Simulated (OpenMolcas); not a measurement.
**One shape, several levels: doublet NaCl+**

We compute a comparison of 6 runs (ROHF/STO-3G, UHF/STO-3G, U-r2SCAN/STO-3G, UB3LYP/STO-3G, UPBE/STO-3G, USVWN5/STO-3G) of doublet NaCl+. 

The results are computed with OpenMolcas 26.06.

2 further runs of the same task are left out: 1 for a known fault of the program, 1 set aside as unsound or not needed.

### Step 1. The structure to begin with

NaCl+: 2 atoms, total charge +1, spin state doublet. As SMILES of the parent species, `[Na][Cl]`. The coordinates come from a PBE0-D4/def2-TZVP relaxation. That shape belongs to the parent species and isn't relaxed for this state.

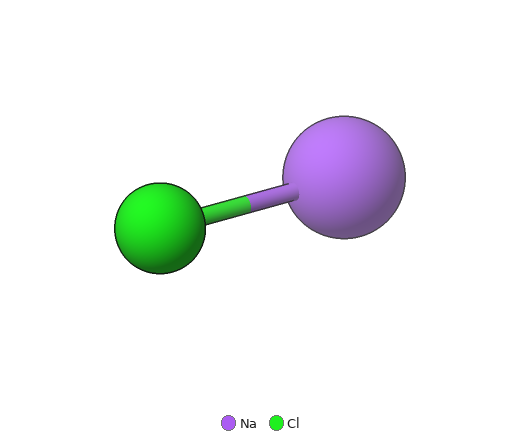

The structure, seen from a chosen angle (sodium purple, chlorine green).

### Step 2. A single-point energy at ROHF/STO-3G (run 1)

File input.xyz:

```xyz
2

Na    -0.989600     0.304100    -0.517000
Cl     1.019100    -0.364200     0.521000
```

File step1.input:

```
>>> EXPORT MOLCAS_PRINT=2

&gateway
  baslib
  $CurrDir
  coord
  input.xyz
  basis
  STO-3G
  group
  NoSym

&seward

&scf
  uhf
  charge
  1
  spin
  2
  prorbitals
  1 1

&rasscf
  fileorb
  $Project.UnaOrb
  spin
  2
  nactel
  1 0 0
  inactive
  13
  ras2
  1
  outorbitals
  Canonical
  orblisting
  Nothing
```

The basis set STO-3G is read from a file made from the Basis Set Exchange's data (not shown).

Run with:

```
$ export MOLCAS_MEM=1860
$ pymolcas step1.input > step1.log
```

The program printed:

```text
--- Start Module: gateway ---
[...]
--- Stop Module: gateway /rc=_RC_ALL_IS_WELL_ ---
[...]
      Basis functions           18
[...]
--- Start Module: scf ---
[...]
       Convergence after  16 Iterations
[...]
::    Total SCF energy                               -614.3391579276
[...]
      Total spin, S                                     0.5001346663
[...]
--- Stop Module: scf /rc=_RC_ALL_IS_WELL_ ---
--- Start Module: rasscf ---
[...]
      Number of active orbitals                  1
[...]
      Spin quantum number                      0.5
[...]
      Active orbitals                            1
[...]
      Number of CSFs                             1
[...]
      Number of root(s) required                 1
[...]
      Convergence after  4 iterations
[...]
      printout of CI-coefficients larger than  0.05 for root  1
      energy=    -614.339025
      conf/sym  1     Coeff  Weight
             1  u   1.00000 1.00000
      Natural orbitals and occupation numbers for root  1
      sym 1:   1.000000
      ************************************************************************************************************************
      *                                                    Final results                                                     *
[...]
::    RASSCF root number  1 Total energy:   -614.33902510
[...]
      Total electronic charge=   27.000000
      Total            charge=    1.000000
[...]
      Dipole Moment (debye):
      Origin of the operator (angstrom)=    0.2223   -0.0991    0.1093
                   X= -5.3321E+00               Y=  1.7740E+00               Z= -2.7554E+00           Total=  6.2586E+00
      Center of Charge (angstrom)
[...]
--- Stop Module: rasscf /rc=_RC_ALL_IS_WELL_ ---
[...]
```

Wall time 2.2 s (1 thread of Arm Neoverse V2, shared host); peak memory 0.37 GiB.

### Step 3. A single-point energy at UHF/STO-3G (run 2)

input.xyz is that of step 2.

File test.inp:

```
&GATEWAY
 BasLib
 $CurrDir
 Coord
 input.xyz
 Basis
 STO-3G
 Group
 NoSym

&SEWARD

&SCF
 UHF
 Charge
 1
 Spin
 2
 Thresholds
 1e-10 1e-07 1e-07 1e-05
 PrOrbitals
 1 1
```

The basis set STO-3G is read from a file made from the Basis Set Exchange's data (not shown).

Run with:

```
$ export MOLCAS_MEM=1860
$ pymolcas test.inp > test.log
```

The program printed:

```text
--- Start Module: gateway ---
[...]
--- Stop Module: gateway /rc=_RC_ALL_IS_WELL_ ---
--- Start Module: seward ---
[...]
      Basis functions           18
--- Stop Module: seward /rc=_RC_ALL_IS_WELL_ ---
--- Start Module: scf ---
[...]
       Convergence after  18 Iterations
[...]
::    Total SCF energy                               -614.3391579276
[...]
      Total spin, S                                     0.5001346585
[...]
      Total electronic charge=   27.000000
      Total            charge=    1.000000
[...]
      Dipole Moment (debye):
      Origin of the operator (angstrom)=    0.2223   -0.0991    0.1093
                   X= -5.3308E+00               Y=  1.7736E+00               Z= -2.7547E+00           Total=  6.2571E+00
      Center of Charge (angstrom)
[...]
--- Stop Module: scf /rc=_RC_ALL_IS_WELL_ ---
[...]
```

Wall time 1.9 s (1 thread of Arm Neoverse V2, shared host); peak memory 0.37 GiB.

### Step 4. The energy at U-r2SCAN/STO-3G (run 3)

input.xyz is that of step 3.

File test.inp:

```
* ClNa Kohn-Sham DFT
>>> EXPORT MOLCAS_PRINT=2

&GATEWAY
 BASLIB
 $CurrDir
 COORD
 input.xyz
 BASIS
 STO-3G
 GROUP
 NoSym

&SEWARD
 GRIDINPUT
 Grid=UltraFine
 End of Grid

&SCF
 UHF
 CHARGE
 1
 SPIN
 2
 KSDFT
 2
 1.0 MGGA_X_R2SCAN
 1.0 MGGA_C_R2SCAN
 THRESHOLDS
 1e-10 1e-07 1e-07 1e-05
 PRORBITALS
 1 1
```

The basis set STO-3G is read from a file made from the Basis Set Exchange's data (not shown).

Run with:

```
$ export MOLCAS_MEM=1860
$ pymolcas test.inp > test.log
```

The program printed:

```text
--- Start Module: gateway ---
[...]
--- Stop Module: gateway /rc=_RC_ALL_IS_WELL_ ---
--- Start Module: seward ---
[...]
      Basis functions           18
--- Stop Module: seward /rc=_RC_ALL_IS_WELL_ ---
--- Start Module: scf ---
[...]
       Convergence after  27 Iterations
[...]
::    Total KS-DFT energy                            -615.2534478438
[...]
      Total spin, S                                     0.5000874980
[...]
      Total electronic charge=   27.000000
      Total            charge=    1.000000
[...]
      Dipole Moment (debye):
      Origin of the operator (angstrom)=    0.2223   -0.0991    0.1093
                   X= -5.2409E+00               Y=  1.7437E+00               Z= -2.7083E+00           Total=  6.1516E+00
      Center of Charge (angstrom)
[...]
--- Stop Module: scf /rc=_RC_ALL_IS_WELL_ ---
[...]
```

Wall time 6.3 s (1 thread of Arm Neoverse V2, shared host); peak memory 0.37 GiB.

Runs 4 to 5 aren't shown in full; the table further down has their settings and results.

### Step 5. A single-point energy at USVWN5/STO-3G (run 6)

input.xyz is that of step 4.

File test.inp:

```
&GATEWAY
  BASLIB = $CurrDir
  COORD = input.xyz
  BASIS = STO-3G
  GROUP = NoSym

&SEWARD
  GRIDINPUT
  Grid=UltraFine
  End of Grid

&SCF
  UHF
  CHARGE = 1
  SPIN = 2
  KSDFT = SVWN5
  THRESHOLDS = 1e-10 1e-07 1e-07 1e-05
  PRORBITALS = 1 1
```

The basis set STO-3G is read from a file made from the Basis Set Exchange's data (not shown).

Run with:

```
$ export MOLCAS_MEM=1860
$ pymolcas test.inp > test.log
```

The program printed:

```text
--- Start Module: gateway ---
[...]
--- Stop Module: gateway /rc=_RC_ALL_IS_WELL_ ---
--- Start Module: seward ---
[...]
      Basis functions           18
--- Stop Module: seward /rc=_RC_ALL_IS_WELL_ ---
--- Start Module: scf ---
[...]
       Convergence after  24 Iterations
[...]
::    Total KS-DFT energy                            -612.8821733489
[...]
      Total spin, S                                     0.5000581996
[...]
      Total electronic charge=   27.000000
      Total            charge=    1.000000
[...]
      Dipole Moment (debye):
      Origin of the operator (angstrom)=    0.2223   -0.0991    0.1093
                   X= -5.1061E+00               Y=  1.6988E+00               Z= -2.6386E+00           Total=  5.9934E+00
      Center of Charge (angstrom)
[...]
--- Stop Module: scf /rc=_RC_ALL_IS_WELL_ ---
[...]
```

Wall time 3.9 s (1 thread of Arm Neoverse V2, shared host); peak memory 0.37 GiB.

### Step 6. All runs side by side

```csv
run,level,SCF convergence threshold,integration grid,energy (Eh),wall time
1,ROHF/STO-3G,–,–,-614.339025,2.2 s
2,UHF/STO-3G,1e-10,–,-614.339158,1.9 s
3,U-r2SCAN/STO-3G,1e-10,UltraFine,-615.253448,6.3 s
4,UB3LYP/STO-3G,1e-10,UltraFine,-615.283507,4.5 s
5,UPBE/STO-3G,1e-10,UltraFine,-614.954336,5.1 s
6,USVWN5/STO-3G,1e-10,UltraFine,-612.882173,3.9 s
```

### Step 7. Summary of results

| quantity | value |
| --- | --- |
| run 6: total energy | -612.88217 Eh |
| run 6: HOMO energy (highest over α and β) | -12.80 eV |
| run 6: LUMO energy (lowest over α and β) | -12.43 eV |
| run 6: ⟨S²⟩ | 0.750 |

In words: Totals of different functionals can't be ranked against each other. In runs 1, 2, 3, 4, 5, 6 the basis is minimal, so the values are rough. All runs together took 24 s, the longest 6.3 s.
